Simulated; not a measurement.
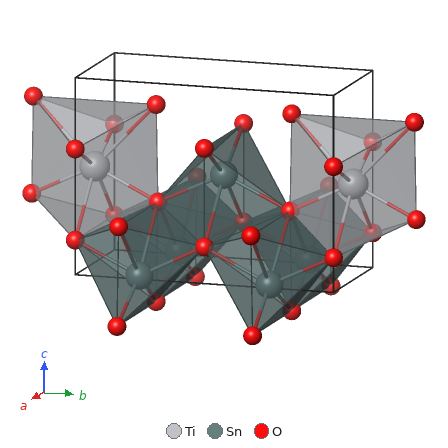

System: TiSn₃O₈, space group Pmm2 (No. 25) (cell built by us, not taken from a database). The picture shows the cell.

The given structure:
```yaml
crystal:
  lattice:
    - [3.37094, 0.00000, 0.00000]
    - [0.00000, 7.28879, 0.00000]
    - [0.00000, 0.00000, 5.40045]
  atoms:
    - { symbol: Ti, position: [0.50000, 0.00000, 0.48743] }
    - { symbol: Sn, position: [0.00000, 0.75175, 0.01761] }
    - { symbol: O, position: [0.50000, 0.75598, 0.32855] }
    - { symbol: O, position: [0.00000, 0.00000, 0.17599] }
    - { symbol: O, position: [0.00000, 0.00000, 0.63835] }
    - { symbol: O, position: [0.50000, 0.76257, 0.82204] }
    - { symbol: Sn, position: [0.50000, 0.50000, 0.48904] }
    - { symbol: Sn, position: [0.00000, 0.24825, 0.01761] }
    - { symbol: O, position: [0.50000, 0.24402, 0.32855] }
    - { symbol: O, position: [0.00000, 0.50000, 0.18638] }
    - { symbol: O, position: [0.00000, 0.50000, 0.68641] }
    - { symbol: O, position: [0.50000, 0.23743, 0.82204] }
```

How it was computed, with an electronic-structure code: Born effective charges by linear response at the zone centre, in units of the proton charge, Cartesian axes of the given cell; DFT, r2SCAN, plane waves, PAW. Level: r2SCAN, no spin polarisation.

- periodic directions: 3
- potentials: PAW
- wave cutoff: 500 eV
- k mesh: 6×4×4

Predict the mean Born effective charge of each atom. The cases: Ti; Sn 1; O 1; O 2; O 3; O 4; Sn 2; Sn 3; O 5; O 6; O 7; O 8.

The largest in size is that of Ti, 5.48 e, and the charges add up to 0.00 e. O 3 is the most anisotropic: its diagonal components run from −5.56 to −1.32 e.

```tsv
atom	mean Born effective charge (e)	Born charge xx (e)	Born charge zz (e)
Ti	5.48	7.529	3.778
Sn 1	4.40	4.371	4.556
O 1	-2.41	-1.828	-2.104
O 2	-2.14	-2.142	-1.983
O 3	-2.89	-5.557	-1.782
O 4	-2.19	-2.484	-2.308
Sn 2	4.52	4.442	4.220
Sn 3	4.40	4.371	4.556
O 5	-2.41	-1.828	-2.104
O 6	-2.41	-1.967	-2.320
O 7	-2.18	-2.422	-2.202
O 8	-2.19	-2.484	-2.308
```

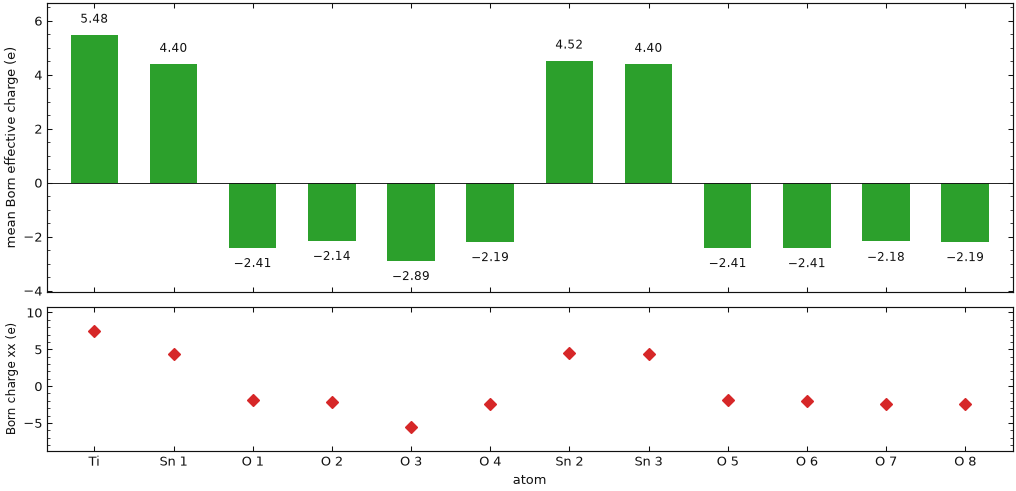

Caveats: empty bands loosely converged; reference bands not vouched for.

Cost: the run behind this (12 atoms in its input) took 67 s of wall time on one NVIDIA H100 GPU, with 2 threads of AMD EPYC 7R13 (Zen 3). The host was shared, so the time is rough. The program was a development build.
